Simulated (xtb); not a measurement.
# triplet NiP2H8 at 3 levels

Aim: a comparison of 3 runs (GFN2-xTB, GFN0-xTB, GFN1-xTB) of triplet NiP2H8. 

The calculation is run with xtb 6.7.1.

1 further run of the same task is left out (set aside as unsound or not needed).

**1. The structure to begin with**

NiP2H8 has 11 atoms, charge 0, and is taken as a triplet. As SMILES of the parent species, `[H][Ni]([H])(<-[PH3])<-[PH3]`. The shape comes from GFN2-xTB, which is rough for such elements, and wasn't checked as a minimum. That shape belongs to the parent species and isn't relaxed for this state.

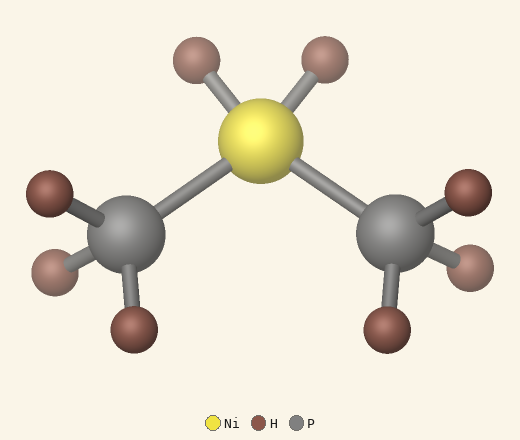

Viewed from a chosen angle; nickel yellow, hydrogen brown, phosphorus grey.

**2. Energy and forces at GFN2-xTB (run 1)**

File .CHRG:

```
0
```

File .UHF:

```
2
```

File coord:

```
$coord
      1.336130856417      1.331765589069      0.073756010644  ni
      3.985092246133      1.801627092696      0.110019854976  h
      1.809866298599      3.976286122393      0.186893913725  h
     -2.730975503525      1.827705313216      0.055803612460  p
     -4.448453091892     -0.158415741027      0.012377706116  h
     -3.907197735276      3.156428443224     -1.866954924824  h
     -3.954195223996      3.109468749027      1.979469218284  h
      1.824568367849     -2.732789640605     -0.095563450122  p
      3.098508337504     -4.017973480702      1.793047736090  h
      3.153064730722     -3.852093321482     -2.051089838408  h
     -0.166428179796     -4.442009125807     -0.197759838942  h
$end
```

Run with:

```sh
$ xtb --grad --gfn2 -- coord > xtb.out
```

Log:

```text
* xtb version 6.7.1
[...]
          :  # basis functions                  38          :
[...]
          :  # electrons                        28          :
[...]
          :  Hamiltonian                  GFN2-xTB          :
[...]
          :  net charge                          0          :
          :  unpaired electrons                  2          :
[...]
   *** convergence criteria satisfied after 16 iterations ***
[...]
         ::                     SUMMARY                     ::
         :::::::::::::::::::::::::::::::::::::::::::::::::::::
         :: total energy             -13.801554387188 Eh    ::
         :: gradient norm              0.066681215692 Eh/a0 ::
         :: HOMO-LUMO gap              0.063783666145 eV    ::
         ::.................................................::
         :: SCC energy               -13.880799885771 Eh    ::
         :: -> isotropic ES            0.006008710340 Eh    ::
         :: -> anisotropic ES         -0.000458585220 Eh    ::
         :: -> anisotropic XC         -0.021554338373 Eh    ::
         :: -> dispersion             -0.007039480750 Eh    ::
         :: repulsion energy           0.079245498583 Eh    ::
         :: add. restraining           0.000000000000 Eh    ::
         :: total charge              -0.000000000000 e     ::
         :::::::::::::::::::::::::::::::::::::::::::::::::::::
[...]
        15        0.7745           -0.2411331              -6.5616 (HOMO)
        16        0.2255           -0.2387891              -6.4978 (LUMO)
[...]
     #   Z          covCN         q      C6AA      α(0)
     1  28 ni       3.694    -0.355   191.024    28.510
     2   1 h        0.915     0.037     2.487     2.466
     3   1 h        0.916     0.037     2.484     2.465
     4  15 p        3.904    -0.026   161.392    22.821
     5   1 h        0.977     0.041     2.435     2.438
     6   1 h        0.977     0.064     2.150     2.291
     7   1 h        0.977     0.062     2.173     2.303
     8  15 p        3.904    -0.026   161.367    22.819
     9   1 h        0.977     0.064     2.151     2.292
    10   1 h        0.977     0.062     2.170     2.302
    11   1 h        0.977     0.041     2.434     2.438
[...]
          | TOTAL ENERGY              -13.801554387188 Eh   |
          | GRADIENT NORM               0.066681215692 Eh/α |
          | HOMO-LUMO GAP               0.063783666145 eV   |
           -------------------------------------------------
[...]
```

Standard error:

```text
normal termination of xtb
```

Run time: 0.038 s. Hardware: 1 thread of Intel Xeon Platinum 8488C (Sapphire Rapids), shared host.

**3. Energy and forces at GFN0-xTB (run 2)**

File struc.tmol:

```
$coord
      1.336130856417      1.331765589069      0.073756010644  ni
      3.985092246133      1.801627092696      0.110019854976  h
      1.809866298599      3.976286122393      0.186893913725  h
     -2.730975503525      1.827705313216      0.055803612460  p
     -4.448453091892     -0.158415741027      0.012377706116  h
     -3.907197735276      3.156428443224     -1.866954924824  h
     -3.954195223996      3.109468749027      1.979469218284  h
      1.824568367849     -2.732789640605     -0.095563450122  p
      3.098508337504     -4.017973480702      1.793047736090  h
      3.153064730722     -3.852093321482     -2.051089838408  h
     -0.166428179796     -4.442009125807     -0.197759838942  h
$end
```

Run with:

```sh
$ xtb --json --gfn0 -u 2 --grad -- struc.tmol > out.txt
```

Log:

```text
* xtb version 6.7.1
[...]
[WARNING] Please study the warnings concerning your input carefully
-1- prog_main_parseArguments: The use of '--gfn0' is discouraged, please use '--gfn 0' next time
########################################################################
[...]
          :  # basis functions                  46          :
[...]
          :  # electrons                        28          :
[...]
 Zeroth order Hamiltonian       ...        0 min,  0.000 sec ( 10.742%)
[...]
         ::                     SUMMARY                     ::
         :::::::::::::::::::::::::::::::::::::::::::::::::::::
         :: total energy             -13.233827067223 Eh    ::
         :: gradient norm              0.090047329056 Eh/a0 ::
         :: HOMO-LUMO gap              0.065808825524 eV    ::
         ::.................................................::
         :: H0 energy                -13.319790297516 Eh    ::
         :: repulsion energy           0.103879870212 Eh    ::
         :: electrostat energy        -0.014822952255 Eh    ::
         :: -> Gsolv                   0.000000000000 Eh    ::
         ::    -> Gsasa                0.000000000000 Eh    ::
         ::    -> Gshift               0.000000000000 Eh    ::
         :: dispersion energy         -0.003093687664 Eh    ::
         :: short-range corr.          0.000000000000 Eh    ::
         :: add. restraining           0.000000000000 Eh    ::
         :: total charge              -0.000000000000 e     ::
         :::::::::::::::::::::::::::::::::::::::::::::::::::::
[...]
        15        0.7812           -0.2240796              -6.0975 (HOMO)
        16        0.2188           -0.2216612              -6.0317 (LUMO)
[...]
     #   Z          covCN         q      C6AA      α(0)
     1  28 ni       3.694     0.103   166.177    26.905
     2   1 h        0.915    -0.048     4.038     3.143
     3   1 h        0.916    -0.048     4.039     3.143
     4  15 p        3.904     0.150   157.243    22.469
     5   1 h        0.977    -0.053     4.152     3.184
     6   1 h        0.977    -0.051     4.098     3.163
     7   1 h        0.977    -0.051     4.094     3.162
     8  15 p        3.904     0.150   157.242    22.469
     9   1 h        0.977    -0.051     4.097     3.163
    10   1 h        0.977    -0.051     4.096     3.163
    11   1 h        0.977    -0.053     4.152     3.184
[...]
          | TOTAL ENERGY              -13.233827067223 Eh   |
          | GRADIENT NORM               0.090047329056 Eh/α |
          | HOMO-LUMO GAP               0.065808825524 eV   |
           -------------------------------------------------
[...]
```

Standard error:

```text
normal termination of xtb
```

It took 0.034 s on 1 thread of Intel Xeon Platinum 8488C (Sapphire Rapids), shared host.

**4. Energy and forces at GFN1-xTB (run 3)**

.CHRG is that of step 2.

.UHF is that of step 2.

File coord:

```
$coord angs
     0.7070500     0.7047400     0.0390300  Ni
     2.1088200     0.9533800     0.0582200  H
     0.9577400     2.1041600     0.0989000  H
    -1.4451700     0.9671800     0.0295300  P
    -2.3540200    -0.0838300     0.0065500  H
    -2.0676000     1.6703100    -0.9879500  H
    -2.0924700     1.6454600     1.0474900  H
     0.9655200    -1.4461300    -0.0505700  P
     1.6396600    -2.1262200     0.9488400  H
     1.6685300    -2.0384400    -1.0853900  H
    -0.0880700    -2.3506100    -0.1046500  H
$end
```

Run with:

```sh
$ xtb coord --gfn 1 --json --grad > xtb.out
```

Log:

```text
* xtb version 6.7.1
[...]
          :  # basis functions                  46          :
[...]
          :  # electrons                        28          :
[...]
          :  Hamiltonian                  GFN1-xTB          :
[...]
          :  net charge                          0          :
          :  unpaired electrons                  2          :
[...]
   *** convergence criteria satisfied after 12 iterations ***
[...]
         ::                     SUMMARY                     ::
         :::::::::::::::::::::::::::::::::::::::::::::::::::::
         :: total energy             -13.534277795739 Eh    ::
         :: gradient norm              0.079775554739 Eh/a0 ::
         :: HOMO-LUMO gap              0.229410276749 eV    ::
         ::.................................................::
         :: SCC energy               -13.603276681343 Eh    ::
         :: -> electrostatic           0.009008576513 Eh    ::
         :: repulsion energy           0.073312037431 Eh    ::
         :: dispersion energy         -0.004313151828 Eh    ::
         :: halogen bond corr.         0.000000000000 Eh    ::
         :: add. restraining           0.000000000000 Eh    ::
         :: total charge               0.000000000000 e     ::
         :::::::::::::::::::::::::::::::::::::::::::::::::::::
[...]
        15        0.9883           -0.2320250              -6.3137 (HOMO)
        16        0.0117           -0.2235943              -6.0843 (LUMO)
[...]
     #   Z sym  total        # sym  WBO       # sym  WBO       # sym  WBO
 ---------------------------------------------------------------------------
     1  28 Ni   2.714 --     4 P    0.691     8 P    0.691     3 H    0.598
                             2 H    0.598
     2   1 H    0.950 --     1 Ni   0.598     8 P    0.140     3 H    0.125
     3   1 H    0.950 --     1 Ni   0.598     4 P    0.140     2 H    0.125
     4  15 P    3.777 --     7 H    0.948     6 H    0.945     5 H    0.935
                             1 Ni   0.691     3 H    0.140
     5   1 H    0.990 --     4 P    0.935
     6   1 H    0.995 --     4 P    0.945
     7   1 H    0.994 --     4 P    0.948
     8  15 P    3.776 --    10 H    0.948     9 H    0.945    11 H    0.935
                             1 Ni   0.691     2 H    0.140
     9   1 H    0.994 --     8 P    0.945
    10   1 H    0.995 --     8 P    0.948
[...]
          | TOTAL ENERGY              -13.534277795739 Eh   |
          | GRADIENT NORM               0.079775554739 Eh/α |
          | HOMO-LUMO GAP               0.229410276749 eV   |
           -------------------------------------------------
[...]
```

Standard error:

```text
normal termination of xtb
```

It took 0.046 s on 1 thread of Intel Xeon Platinum 8488C (Sapphire Rapids), shared host.

**5. The series**

```tsv
run	level	energy (Eh)	dipole moment (D)	HOMO energy (eV)	LUMO energy (eV)	wall time
1	GFN2-xTB	-13.801554	2.98	-6.56	-6.50	0.038 s
2	GFN0-xTB	-13.233827	3.31	-6.10	-6.03	0.034 s
3	GFN1-xTB	-13.534278	3.94	-6.31	-6.08	0.046 s
```

**6. Summary of results**

```
                          quantity          value
               run 3: total energy   -13.53428 Eh
              run 3: dipole moment         3.94 D
run 3: HOMO energy (partly filled)       -6.31 eV
                run 3: LUMO energy       -6.08 eV
          run 3: dispersion energy  -11.32 kJ/mol
   run 3: largest force on an atom     2.653 eV/Å
```

The dipole moment (its size) runs from 2.98 D (GFN2-xTB) to 3.94 D (GFN1-xTB). Force-field and semi-empirical energies have zeros of their own, so their totals don't compare. All runs together took 0.12 s, the longest 0.046 s.
